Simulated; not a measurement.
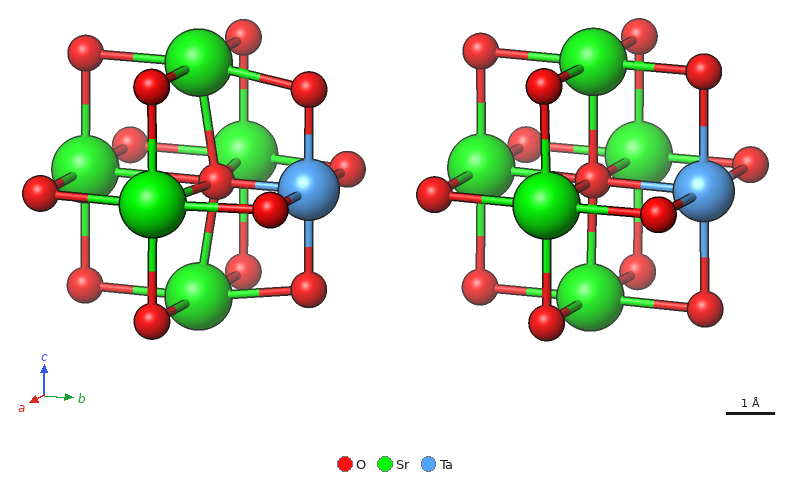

Two geometries of a defect cell of composition O$_{32}$Sr$_{31}$Ta (cell charge −1), drawn at one scale. One is the start of a relaxation, the other its converged end. The picture is a ball-and-stick view of the atoms within 4.2 Å of the atom that moves most (axes of the cell of the calculation (origin shifted)), seen slightly off an axis.

Theory: DFT, PBEsol, PAW, plane waves. (plane-wave cutoff 420 eV; k-point mesh 1 × 1 × 1; mesh shifted by (0.25, 0.25, 0.25); no spin polarisation; atoms relaxed in a fixed cell; force threshold 0.03 eV/Å; at most 80 steps)

Q: Which of the two is the end point?

A: The left one is the relaxed one. The largest move is that of an O atom, 0.43 Å along +b. Largest moves by element: O 0.43 Å, Sr 0.08 Å, Ta 0.03 Å. The cell stays as it was. Near-neighbour distances that change, for instance: O–Sr 2.566 → 3.004 Å, O–Ta 2.549 → 2.118 Å, O–Ta 2.602 → 2.179 Å, O–Ta 2.572 → 2.163 Å. Among the angles between lasting bonds that change: Sr–O–Sr 179.8° → 161.6°, Sr–O–Sr 177.8° → 161.7°, Sr–O–Ta 89.3° → 99.0°. The energy falls by 1.515 eV per cell of the calculation in 7 geometry steps. Largest force component: 1 eV/Å at the start, 0.008 eV/Å at the end. Cost: 12 s on 1 × NVIDIA GB300 Max-Q with 8 threads of Arm Neoverse-V2, peak memory 1.9 GiB.

Limits of the set-up: the cell is charged, on a uniform background, and energies carry no finite-size correction.
